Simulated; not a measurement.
**Ta: geometry relaxation**

The run: geometry relaxation of Ta (Fm-3m, 1 atom in the cell). Method and program: DFT, LDA, PAW with the program's default frozen-core files, scalar-relativistic, no spin polarisation.

The structure was built on a prototype by a generator; it need not be a known phase. It belongs to a series of runs on one base structure; here: cell relaxed at zero pressure. Figures and captions count atoms from 1; the log counts them from 0 in places.

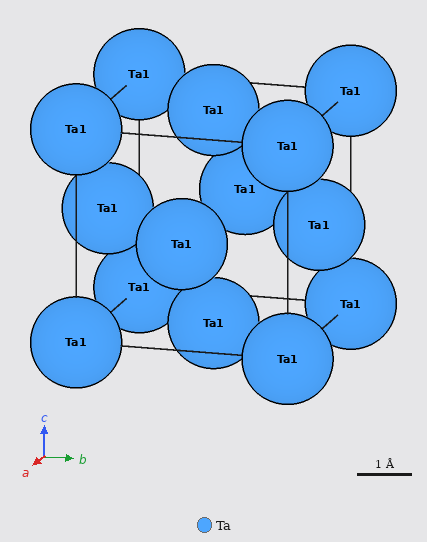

The input geometry (spheres-only view of the cell 4 times as large as that of the calculation, set on its symmetry axes, seen slightly off an axis; atoms are numbered from 1 in the order of the input). An atom can appear more than once, as a periodic image.

Input file
```yaml
crystal:
  lattice:
    - [0.0, 2.0507433354, 2.0507433354]
    - [2.0507433354, 0.0, 2.0507433354]
    - [2.0507433354, 2.0507433354, 0.0]
  atoms:
    - { symbol: Ta, position: [0.0, 0.0, 0.0] }
kpoints:
  mp_grid: { grid: [16, 16, 16] }
scf:
  occupations: { method: fermi_dirac, width: 0.1 }
hamiltonian:
  xc: lda
  pseudopotentials: { kind: paw }
output:
  forces: true
  stress: true
relax:
  f_tol: 0.005
  max_steps: 40
  cell: {}
```

Run on 1 thread of Arm Neoverse V2, 112 GiB of memory available, shared host.

Launch command:
```bash
dft run input.yaml --threads 1 --pin off --max-ram 2048MiB --backend cpu --events-out ev --progress --plain --runs-dir out
```

Output
```
Engine: dft, aarch64-unknown-linux-gnu
Pseudopotentials: kind: paw
Pseudopotential: Ta, paw, valence charge 13, recommended cutoff 420 eV (normal), Ta.paw
Functional definition: SPW92
  exchange = slater_x
  correlation = pw_c
Crystal: 1 atoms, lattice volume = 17.249 Å³
Basis set: ecut = 420 eV, 331 PW (Γ)
Bands: 11, of which v1, the nominal top of the filled ones, is band 7 counted from 1 (6 counted from 0)
Symmetry: 48 space group operations
Space group: Fm-3m (ITA 225), of the structure as read, at distance tolerance 2.6e-5 Å
k-points: 145 of 4096
Non-local potential: Ta, projectors of the file, l = 0: 3, l = 1: 2, l = 2: 2, l = 3: 1
PAW form: soft (Blöchl's): semilocal exchange-correlation on the pseudo side does not see the compensation charge
PAW frozen core: Ta, regenerated for the run's functional, and the local potential with it (the file was generated under x = pbe(κ = 0.804, μ = 0.2195149727645171), c = pbe(β = 0.06672455060314922))
PAW one-centre angular grid: Ta, 590 points (default); XC on 64 Gauss nodes
Initial density: superposition of atomic densities (neutral atoms: chi_scale 0, normalization atom), corrected by the library's trained network
Initial wavefunctions: pseudopotential atomic-orbital guess
Functional: x = slater, c = lda
SCF iter   1: F=—  HF=-9682.330388 eV  |F-HF|=—  |Δ(HF+E_count)|=         —  Δρ=4.71e-3  dr2=3.09e-3  ethr=1.77e-3  ⟨swp⟩=5.1  Hψ=8959  notcnv=0
preconditioner: auto → none  [metal: Δε(μ)=0.018 eV  Ē_g=8.468 eV  σ=0.100 eV  W_gap=0.04  n_scr=0 (ndim 8)  ℏωp=20.0 eV  f_vac=0.000  D(μ)=1.22/eV (n_scr^D=14)]
SCF iter   2: F=—  HF=-9682.329362 eV  |F-HF|=—  |Δ(HF+E_count)|=   1.03e-3  Δρ=1.97e-3  dr2=3.09e-4  ethr=2.38e-5  ⟨swp⟩=1.5  Hψ=2949  notcnv=0
SCF iter   3: F=—  HF=-9682.329359 eV  |F-HF|=—  |Δ(HF+E_count)|=   2.28e-6  Δρ=4.64e-4  dr2=1.10e-5  ethr=2.38e-6  ⟨swp⟩=1.6  Hψ=1693  notcnv=0
SCF iter   4: F=—  HF=-9682.329362 eV  |F-HF|=—  |Δ(HF+E_count)|=   2.91e-6  Δρ=3.09e-5  dr2=4.72e-8  ethr=8.43e-8  ⟨swp⟩=1.3  Hψ=1667  notcnv=0
iter 5 did not close the SCF: its close was put off for the readings that it lacked (scf_convergence_deferred on its scf_iter line)
SCF iter   5: F=-9682.329362 eV  HF=-9682.329362 eV  |F-HF|=6.42e-10  |Δ(HF+E_count)|=   2.39e-8  Δρ=2.41e-6  dr2=7.75e-10  ethr=3.63e-10  ⟨swp⟩=2.1  Hψ=2045  notcnv=0
SCF iter   6: F=-9682.329362 eV  HF=-9682.329362 eV  |F-HF|=0.00e0  |Δ(HF+E_count)|=  3.51e-10  Δρ=2.91e-7  dr2=5.80e-12  ethr=5.96e-12  ⟨swp⟩=1.3  Hψ=4664  notcnv=0
SCF 1 converged in 6 iterations: F = -9682.329362 eV  dr2 = 5.80e-12
  greatest PAW one-centre occupation: 1.000 electrons in one spin orbital (limit 2), on the Ta atom at site 0 (counted from 0), in its partial waves of l = 0
relax step   1: F+E_penalty+E_count = -9682.32936232 eV  Δ(F+E_penalty+E_count) = +0.000e0 eV  max|allowed force component| = 0.000e0 eV/Å  Δτ_max = 0.0000 Å  P = +6.683 GPa  Ω = 17.249 Å³  (6 SCF iters, dr2 threshold 1.00e-7 eV, accepted)
Crystal: 1 atoms, lattice volume = 19.326 Å³
Basis set: ecut = 420 eV, 339 PW (Γ)
Initial density: handed on by an earlier stage of this run
Initial wavefunctions: those handed on with the density
iter 1 solved again at ethr=1.53e-5 eV; its pass at ethr=3.10e-3 eV (dr2=1.99e-3 eV) is discarded
SCF iter   1: F=—  HF=-9682.260510 eV  |F-HF|=—  |Δ(HF+E_count)|=         —  Δρ=3.44e-3  dr2=1.70e-3  ethr=1.53e-5  ⟨swp⟩=1.5  Hψ=12384  notcnv=0
preconditioner: auto → none  [metal: Δε(μ)=0.021 eV  Ē_g=7.568 eV  σ=0.100 eV  W_gap=0.05  n_scr=0 (ndim 8)  ℏωp=18.9 eV  f_vac=0.000  D(μ)=1.28/eV (n_scr^D=14)]
SCF iter   2: F=—  HF=-9682.260654 eV  |F-HF|=—  |Δ(HF+E_count)|=   1.44e-4  Δρ=1.28e-3  dr2=1.28e-4  ethr=1.31e-5  ⟨swp⟩=2.8  Hψ=2288  notcnv=0
SCF iter   3: F=—  HF=-9682.260884 eV  |F-HF|=—  |Δ(HF+E_count)|=   2.30e-4  Δρ=3.11e-4  dr2=6.12e-6  ethr=9.84e-7  ⟨swp⟩=2.1  Hψ=1853  notcnv=0
SCF iter   4: F=—  HF=-9682.260905 eV  |F-HF|=—  |Δ(HF+E_count)|=   2.11e-5  Δρ=1.13e-5  dr2=2.01e-8  ethr=7.69e-10  ⟨swp⟩=3.1  Hψ=6101  notcnv=0
SCF iter   5: F=-9682.260905 eV  HF=-9682.260905 eV  |F-HF|=3.18e-10  |Δ(HF+E_count)|=  7.53e-10  Δρ=1.62e-6  dr2=4.55e-10  ethr=1.55e-10  ⟨swp⟩=2.0  Hψ=5317  notcnv=0
SCF 2 converged in 5 iterations: F = -9682.260905 eV  dr2 = 4.55e-10
relax step   2: F+E_penalty+E_count = -9682.26090549 eV  Δ(F+E_penalty+E_count) = +6.846e-2 eV  max|allowed force component| = 0.000e0 eV/Å  Δτ_max = 0.0000 Å  P = -15.172 GPa  Ω = 19.326 Å³  energy of the carried Pulay correction = -5.547e-4 eV  (5 SCF iters, dr2 threshold 1.00e-7 eV, rejected (line search))
Crystal: 1 atoms, lattice volume = 17.835 Å³
iter 1 solved again at ethr=5.18e-6 eV; its pass at ethr=3.10e-3 eV (dr2=6.73e-4 eV) is discarded
SCF iter   1: F=—  HF=-9682.339483 eV  |F-HF|=—  |Δ(HF+E_count)|=         —  Δρ=2.40e-3  dr2=6.86e-4  ethr=5.18e-6  ⟨swp⟩=1.4  Hψ=12179  notcnv=0
preconditioner: auto → none  [metal: Δε(μ)=0.011 eV  Ē_g=8.196 eV  σ=0.100 eV  W_gap=0.03  n_scr=0 (ndim 8)  ℏωp=19.7 eV  f_vac=0.000  D(μ)=1.24/eV (n_scr^D=14)]
SCF iter   2: F=—  HF=-9682.339605 eV  |F-HF|=—  |Δ(HF+E_count)|=   1.21e-4  Δρ=9.14e-4  dr2=5.85e-5  ethr=5.18e-6  ⟨swp⟩=2.6  Hψ=2246  notcnv=0
SCF iter   3: F=—  HF=-9682.339715 eV  |F-HF|=—  |Δ(HF+E_count)|=   1.11e-4  Δρ=1.97e-4  dr2=2.12e-6  ethr=4.50e-7  ⟨swp⟩=2.3  Hψ=1885  notcnv=0
SCF iter   4: F=—  HF=-9682.339724 eV  |F-HF|=—  |Δ(HF+E_count)|=   8.56e-6  Δρ=6.96e-6  dr2=5.46e-9  ethr=1.63e-8  ⟨swp⟩=2.2  Hψ=2467  notcnv=0
SCF iter   5: F=—  HF=-9682.339723 eV  |F-HF|=—  |Δ(HF+E_count)|=   6.75e-7  Δρ=6.90e-7  dr2=5.58e-11  ethr=4.20e-11  ⟨swp⟩=2.7  Hψ=2647  notcnv=0
SCF iter   6: F=-9682.339723 eV  HF=-9682.339723 eV  |F-HF|=3.64e-12  |Δ(HF+E_count)|=  1.46e-11  Δρ=6.18e-8  dr2=1.85e-13  ethr=1.00e-12  ⟨swp⟩=5.6  Hψ=5965  notcnv=0
SCF 3 converged in 6 iterations: F = -9682.339723 eV  dr2 = 1.85e-13
relax step   3: F+E_penalty+E_count = -9682.33972311 eV  Δ(F+E_penalty+E_count) = -1.036e-2 eV  max|allowed force component| = 0.000e0 eV/Å  Δτ_max = 0.0000 Å  P = -0.737 GPa  Ω = 17.835 Å³  energy of the carried Pulay correction = -1.631e-4 eV  (6 SCF iters, accepted)
Crystal: 1 atoms, lattice volume = 17.775 Å³
iter 1 solved again at ethr=2.20e-8 eV; its pass at ethr=3.10e-3 eV (dr2=2.85e-6 eV) is discarded
SCF iter   1: F=—  HF=-9682.339883 eV  |F-HF|=—  |Δ(HF+E_count)|=         —  Δρ=1.02e-4  dr2=1.35e-6  ethr=2.20e-8  ⟨swp⟩=2.3  Hψ=10847  notcnv=0
preconditioner: auto → none  [metal: Δε(μ)=0.011 eV  Ē_g=8.231 eV  σ=0.100 eV  W_gap=0.03  n_scr=0 (ndim 8)  ℏωp=19.7 eV  f_vac=0.000  D(μ)=1.24/eV (n_scr^D=14)]
SCF iter   2: F=—  HF=-9682.339883 eV  |F-HF|=—  |Δ(HF+E_count)|=   2.02e-7  Δρ=3.85e-5  dr2=1.09e-7  ethr=1.04e-8  ⟨swp⟩=2.7  Hψ=2264  notcnv=0
SCF iter   3: F=-9682.339883 eV  HF=-9682.339883 eV  |F-HF|=1.44e-8  |Δ(HF+E_count)|=   2.20e-7  Δρ=7.93e-6  dr2=3.24e-9  ethr=7.69e-10  ⟨swp⟩=4.0  Hψ=4451  notcnv=0
SCF 4 converged in 3 iterations: F = -9682.339883 eV  dr2 = 3.24e-9
relax step   4: F+E_penalty+E_count = -9682.33988349 eV  Δ(F+E_penalty+E_count) = -1.604e-4 eV  max|allowed force component| = 0.000e0 eV/Å  Δτ_max = 0.0000 Å  P = -0.029 GPa  Ω = 17.775 Å³  energy of the carried Pulay correction = -1.467e-4 eV  (3 SCF iters, dr2 threshold 1.00e-7 eV, accepted)
Initial wavefunctions: pseudopotential atomic-orbital guess (no wavefunctions were taken with the density)
iter 1 solved again at ethr=6.37e-8 eV; its pass at ethr=3.10e-3 eV (dr2=8.27e-6 eV) is discarded
SCF iter   1: F=—  HF=-9682.340048 eV  |F-HF|=—  |Δ(HF+E_count)|=         —  Δρ=4.72e-5  dr2=4.22e-8  ethr=6.37e-8  ⟨swp⟩=3.1  Hψ=13275  notcnv=0
SCF iter   2: F=—  HF=-9682.340049 eV  |F-HF|=—  |Δ(HF+E_count)|=   5.94e-7  Δρ=2.31e-5  dr2=9.64e-9  ethr=3.25e-10  ⟨swp⟩=1.8  Hψ=1931  notcnv=0
SCF iter   3: F=—  HF=-9682.340049 eV  |F-HF|=—  |Δ(HF+E_count)|=   8.46e-9  Δρ=4.98e-7  dr2=1.60e-11  ethr=7.41e-11  ⟨swp⟩=2.0  Hψ=2475  notcnv=0
SCF iter   4: F=-9682.340049 eV  HF=-9682.340049 eV  |F-HF|=1.82e-12  |Δ(HF+E_count)|=  7.28e-12  Δρ=1.19e-7  dr2=2.82e-12  ethr=1.00e-12  ⟨swp⟩=5.5  Hψ=5810  notcnv=0
SCF 5 converged in 4 iterations: F = -9682.340049 eV  dr2 = 2.82e-12
relax step   5: F+E_penalty+E_count = -9682.34004900 eV  Δ(F+E_penalty+E_count) = -1.655e-4 eV  max|allowed force component| = 0.000e0 eV/Å  Δτ_max = 0.0000 Å  P = -0.017 GPa  Ω = 17.775 Å³  stress off target by 1.67e-2 GPa  SCF on the basis re-selected at this cell (its energy is not comparable with the rows above)  (4 SCF iters)
```

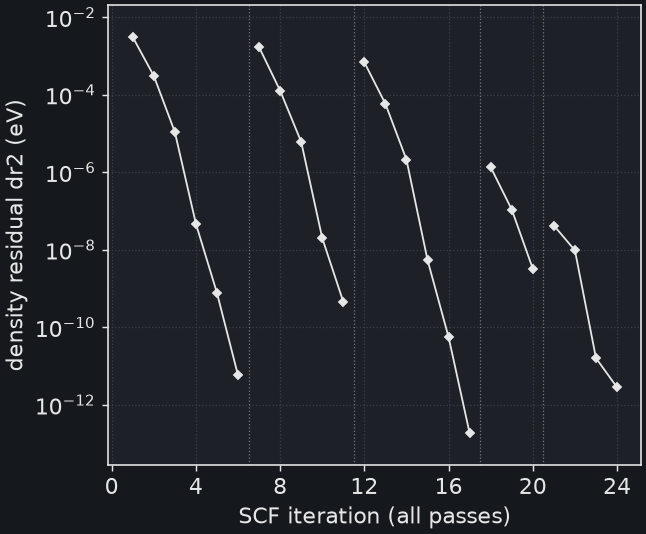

Convergence of the self-consistent field: density residual dr2 against the SCF iteration. The dotted lines part the SCF passes of the relaxation: geometry steps, rejected trials and re-solves on a re-selected basis. The 5 passes take 3 to 6 iterations each, 24 in all.

```
basis re-selected at this cell: Δ(F+E_penalty+E_count) = -1.655e-4 eV, ΔP = +0.012 GPa vs the last step (what re-selecting the basis moved, of the pressure what is left beyond the Pulay correction that the steps carried, after the strain that the cell walked since its last selection, with what the two solves' SCF thresholds leave and, on support functions, any second-order correction that the steps lacked; it is no measure of the basis error at this ecutwfc). This SCF's stress stands 1.67e-2 GPa from its target on what of the cell is left free (relax.cell.stress_tol is 5.00e-2 GPa) and its largest allowed force component is 0.00e0 eV/Å (relax.f_tol is 5.00e-3 eV/Å): within both
SCF converged after 4 iterations
Free energy (F): -9682.340049 eV
Harris-Foulkes:  -9682.340049 eV  (|F-HF|=1.82e-12)
Internal energy: -9682.299320 eV  (E = F + TS)
E sigma→0 (E₀):  -9682.319684 eV
Entropy (-TS):   -0.040729 eV (-40.729 meV/atom)
Fermi energy:    18.958623 eV
--- Per-component energies (eV) ---
  E_band       = -103.684577
  E_kinetic    = 367.036302
  E_local      = -546.217983  (includes V_loc(G=0)·N_el)
  E_nonlocal   = 20.542898
  E_hartree    = 188.617485
  E_xc         = -217.028866
  E_vxc        = -204.315371  (∫ρ·V_xc dr)
  E_paw        = -8148.889373  (= ΣΔE_a)
  E_vpaw       = -117.965588  (= ΣTr[D̂ρ^β])
  E_aug_tail   = 0.000150  (compensation charges beyond the density's cutoff)
  E_ewald      = -1346.618836
  E_core_change = 0.258903  (= ΣΔE_core)
  E_smearing   = -0.040729  (= −TS)
  E_closure    = 0.000000  (closes the sum)
  Σ components = -9682.340049   (vs F -9682.340049, Δ=0.00e0)
--- Forces (eV/Å), atoms counted from 1 ---
  atom   1  Ta    -0.00000000    -0.00000000    -0.00000000
  max |Σ_I F_I| component: 1.73e-31 eV/Å
--- Stress (GPa, compression-positive) ---
       -0.016702      -0.000000      -0.000000
       -0.000000      -0.016702       0.000000
       -0.000000       0.000000      -0.016702
  P = ⅓ Tr σ = -0.0167 GPa (-0.167 kbar)
--- Relaxed structure (4 steps of the walk, 3 accepted, 1 SCFs on fresh bases) ---
  F+E_penalty+E_count = -9682.34004900 eV   max|allowed force component| = 0.000e0 eV/Å   (the final SCF, on the basis selected at the relaxed cell)
  cell:  # Å, volume = 17.7750 Å³
    - [1.4410349030532837e-34, 2.071381550077008, 2.071381550077008]
    - [2.071381550077008, 2.2292252643918207e-35, 2.071381550077008]
    - [2.071381550077008, 2.071381550077008, 6.369215041119488e-36]
  atoms:
    - { symbol: Ta, position: [0.0, 0.0, 0.0] }
```

Trajectory as extended XYZ (Å, eV, eV/Å), 5 frames, from step=1 to step=5
```
1
Lattice="0.0000 2.0507 2.0507 2.0507 0.0000 2.0507 2.0507 2.0507 0.0000" Properties=species:S:1:pos:R:3:forces:R:3 step=1 energy=-9682.32936 pressure_GPa=6.68
Ta    0.0000    0.0000    0.0000    0.0000   0.0000   0.0000
1
Lattice="0.0000 2.1300 2.1300 2.1300 0.0000 2.1300 2.1300 2.1300 0.0000" Properties=species:S:1:pos:R:3:forces:R:3 step=2 energy=-9682.26090 pressure_GPa=-15.17 accepted=F
Ta    0.0000    0.0000    0.0000    0.0000   0.0000   0.0000
1
Lattice="0.0000 2.0737 2.0737 2.0737 0.0000 2.0737 2.0737 2.0737 0.0000" Properties=species:S:1:pos:R:3:forces:R:3 step=3 energy=-9682.33972 pressure_GPa=-0.74
Ta    0.0000    0.0000    0.0000    0.0000   0.0000   0.0000
1
Lattice="0.0000 2.0714 2.0714 2.0714 0.0000 2.0714 2.0714 2.0714 0.0000" Properties=species:S:1:pos:R:3:forces:R:3 step=4 energy=-9682.33988 pressure_GPa=-0.03
Ta    0.0000    0.0000    0.0000    0.0000   0.0000   0.0000
1
Lattice="0.0000 2.0714 2.0714 2.0714 0.0000 2.0714 2.0714 2.0714 0.0000" Properties=species:S:1:pos:R:3:forces:R:3 step=5 energy=-9682.34005 pressure_GPa=-0.02
Ta    0.0000    0.0000    0.0000    0.0000   0.0000   0.0000
```

Results in brief

- outcome: converged
- space group (tolerance 0.01 Å): Fm-3m (225)
- electrons treated: 13
- free energy: −9682.3400 eV
- Fermi energy: 18.959 eV
- pressure: −0.02 GPa
- final volume: 17.78 Å³
- largest force (length of the vector) at the end: under 0.001 eV/Å
- final cell: a = 2.929 Å, b = 2.929 Å, c = 2.929 Å, α = 60.00°, β = 60.00°, γ = 60.00°
- wall time: 5.6 s
- peak memory: 0.25 GiB

Remarks

Spin–orbit coupling is left out, which matters for Ta.
